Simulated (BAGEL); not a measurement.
# BHF2 (SMILES FBF) at FCI/STO-3G (density fitting with qzvpp-jkfit)

Aim: the vertical ionisation energy of BHF2 at FCI/STO-3G (density fitting with qzvpp-jkfit), from 2 runs. 

Program for the calculation: BAGEL 1.2.2.

17 further runs of the same task are left out: 17 set aside as unsound or not needed.

### Step 1. The structure to begin with

BHF2: 4 atoms, total charge 0, spin state singlet. As SMILES, `FBF`. The shape is that of a PBE0-D4/def2-TZVP optimisation.

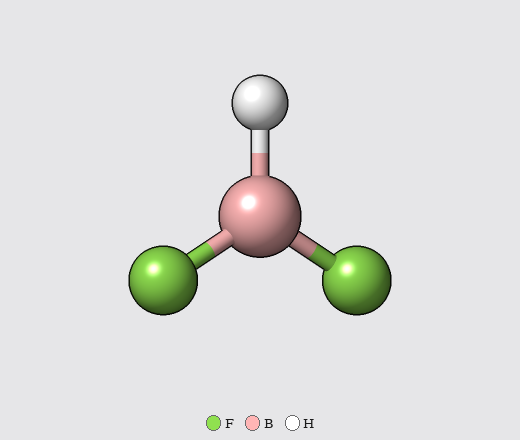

Viewed from a chosen angle; fluorine green, boron pink, hydrogen white.

### Step 2. The energy at FCI/STO-3G (density fitting with qzvpp-jkfit)

Contents of calc.json:

```json
{ "bagel": [

{
  "title": "molecule",
  "basis": "sto-3g",
  "df_basis": "qzvpp-jkfit",
  "angstrom": true,
  "geometry": [
    { "atom": "F", "xyz": [       1.154300,       0.456900,      -0.361900 ] },
    { "atom": "B", "xyz": [      -0.001900,      -0.031000,       0.025200 ] },
    { "atom": "F", "xyz": [      -1.095400,       0.528700,      -0.438900 ] },
    { "atom": "H", "xyz": [      -0.057000,      -0.954600,       0.775600 ] }
  ]
},

{ "title": "hf" },

{ "title": "fci", "nstate": 1, "ncore": 3 }

]}
```

Started as:

```
$ BAGEL_NUM_THREADS=1 BAGEL calc.json > calc.out
```

What it wrote:

```text
* using 1 threads per process

  ===============================================================
  ===============================================================

  *** Geometry ***

  { "atom" : "F", "xyz" : [      2.181311,      0.863416,     -0.683892 ] },
  { "atom" : "B", "xyz" : [     -0.003590,     -0.058582,      0.047621 ] },
  { "atom" : "F", "xyz" : [     -2.070006,      0.999098,     -0.829401 ] },
  { "atom" : "H", "xyz" : [     -0.107714,     -1.803933,      1.465672 ] },

  Number of auxiliary basis functions:      247

  Since a DF basis is specified, we compute 2- and 3-index integrals:
    o Being stored without compression. Storage requirement is 0.001 GB

  Number of basis functions:       16
  Number of electrons      :       24

    * METHOD: MOLECULE                             0.03

  *** RHF ***

  === Nuclear Repulsion ===
    61.8885547595

      * DIIS with orbital gradients will be used.

  === RHF iteration (sto-3g) ===
      0       -221.05411735          0.03227948           0.00
      1       -221.13096421          0.00730224           0.00
      2       -221.13466487          0.00124972           0.00
[... 6 lines of this table left out ...]
      9       -221.13486209          0.00000000           0.00
    * SCF iteration converged.

    * Permanent dipole moment:
           (    0.006356,     0.103413,    -0.084045) a.u.

    * METHOD: HF                                   0.04

  ---------------------------
        FCI calculation
  ---------------------------

  Performs exactly the same way as Knowles & Handy 1984 CPL

  o alpha-beta strings
      length:          1430
  o size of the space
      determinant space:  511225
      spin-adapted space: 143143

  o single displacement lists (alpha)
      length:         32175
  o single displacement lists (beta)
      length:         32175

     guess   0:   closed 111111111....        open .............

  === FCI iteration ===

      0  0      -221.13486209     6.30e-04      1.48
      1  0      -221.21934180     3.11e-04      1.08
      2  0      -221.23477640     1.31e-04      1.19
[... 16 lines of this table left out ...]
     19  0 *    -221.23758976     4.60e-11      0.92

     * ci vector, state   0, <S^2> = -0.0000
       222222222....     0.9671297553
       22222a222b...    -0.0622190846
       22222b222a...    -0.0622190846
       2222222.22...    -0.0602965623
       22222.2222...    -0.0559040724

    * METHOD: FCI                                 21.58

  ===============================================================
```

It took 22 s on 1 thread of Intel Xeon 6975P-C (Granite Rapids), shared host; peak memory 0.9 GiB.

### Step 3. The doublet cation

Contents of job.json:

```json
{ "bagel" : [

{
  "title" : "molecule",
  "basis" : "sto-3g",
  "df_basis" : "qzvpp-jkfit",
  "angstrom" : true,
  "geometry" : [
    { "atom" : "F", "xyz" : [    1.154300,    0.456900,   -0.361900 ] },
    { "atom" : "B", "xyz" : [   -0.001900,   -0.031000,    0.025200 ] },
    { "atom" : "F", "xyz" : [   -1.095400,    0.528700,   -0.438900 ] },
    { "atom" : "H", "xyz" : [   -0.057000,   -0.954600,    0.775600 ] }
  ]
},
{ "title" : "hf", "charge" : 2 },
{ "title" : "fci", "nstate" : 1, "charge" : 1, "ncore" : 3, "nspin" : 1 }

]}
```

Started as:

```
$ BAGEL_NUM_THREADS=1 BAGEL job.json > job.out
```

What it wrote:

```text
* using 1 threads per process

  ===============================================================
  ===============================================================

  *** Geometry ***

  { "atom" : "F", "xyz" : [      2.181311,      0.863416,     -0.683892 ] },
  { "atom" : "B", "xyz" : [     -0.003590,     -0.058582,      0.047621 ] },
  { "atom" : "F", "xyz" : [     -2.070006,      0.999098,     -0.829401 ] },
  { "atom" : "H", "xyz" : [     -0.107714,     -1.803933,      1.465672 ] },

  Number of auxiliary basis functions:      247

  Since a DF basis is specified, we compute 2- and 3-index integrals:
    o Being stored without compression. Storage requirement is 0.001 GB

  Number of basis functions:       16
  Number of electrons      :       24

    * METHOD: MOLECULE                             0.03

  *** RHF ***

  === Nuclear Repulsion ===
    61.8885547595

[... 8 lines left out ...]
    * SCF iteration converged.
[... 1 line left out ...]
    * Permanent dipole moment:
[... 49 lines left out ...]
     * ci vector, state   0, <S^2> = 0.7500
       22222222a....     0.9187812782
       222222ba2a...     0.1311150454
       222222aa2b...    -0.1227759047
       222a2222ab...    -0.1174776142
       222b2222aa...     0.1101008513
       22222a222....     0.1033991274
       2222222ab..a.    -0.0627789217
       22222a22b.a..    -0.0599933170
       2222222ba..a.    -0.0585574044
       2222b22a2.a..     0.0566114078
       22222b22a.a..    -0.0552529277
       2222a22a2.b..    -0.0527997568

    * METHOD: FCI                                 58.83

  ===============================================================
```

Wall time 59 s (1 thread of Intel Xeon 6975P-C (Granite Rapids), shared host); peak memory 1.6 GiB.

### Step 4. Outcome

At FCI/STO-3G (density fitting with qzvpp-jkfit), 3 core orbitals frozen:

```
                                          quantity          value
                        singlet BHF2: total energy  -221.23759 Eh
                      doublet cation: total energy  -220.87469 Eh
vertical ionisation energy (to the doublet cation)       9.875 eV
```

What this shows: Removing an electron at fixed nuclei costs 9.87 eV (953 kJ/mol). In a minimal basis such a difference can be off by several eV, whatever the method.
